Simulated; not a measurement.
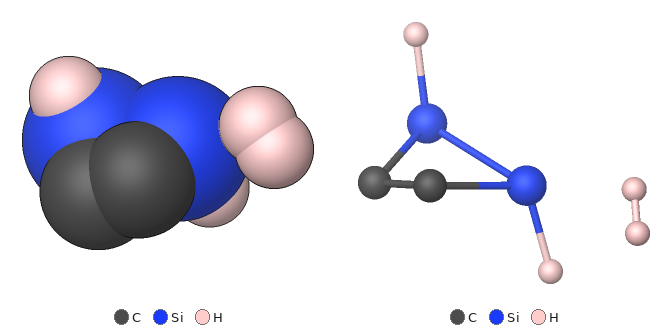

(Drawn from a calculation with the program.)

The same structure drawn twice, from different directions.

Description:

Formula C2H4Si2. Judged by distances it falls into 2 fragments: C2H2Si2, H2. The point group is C1. Coordination: 2 C bent; 2 Si trigonal pyramidal.

Cost: the run behind this (8 atoms in its input) took 30 s on 2 threads of Arm Neoverse V2. The host was shared with other jobs. The program was a development build.
